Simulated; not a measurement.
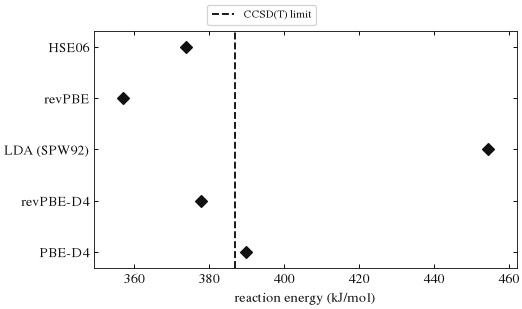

Electronic reaction energy of C₃H₆F₂O (CC(O)(F)CF) → CH₂ ([CH2]) [triplet] + C₂H₄F₂O (CC(O)(F)F) (SMILES in brackets) at several levels (functionals in def2-TZVPP unless a basis is named), isolated molecules at PBE0-D4 triple-zeta geometries, minima by their frequencies, no zero-point or thermal terms. The line is frozen-core CCSD(T) at the basis limit (MP2 extrapolated from triple and quadruple zeta, plus CCSD(T) less MP2 in a smaller set). No dispersion term is added to HSE06 and revPBE. The limit lies 13.1 kJ/mol from CCSD(T)/def2-TZVPP, so the line itself is uncertain by a part of that.

### Which level comes closest to the line (CCSD(T) limit), and which misses most?

Closest PBE-D4 (389.8 kJ/mol), against 387.0 kJ/mol; farthest LDA (SPW92) (454.4 kJ/mol).

### Give the values.

| level | kJ/mol | less CCSD(T) limit |
| --- | --- | --- |
| HSE06 | 373.8 | −13.3 |
| revPBE | 357.0 | −30.1 |
| LDA (SPW92) | 454.4 | 67.4 |
| revPBE-D4 | 377.9 | −9.1 |
| PBE-D4 | 389.8 | 2.8 |
| CCSD(T) limit | 387.0 | 0.0 |

Known limits of this run: one conformer of each flexible molecule; other spin states of the triplet species weren't compared here.
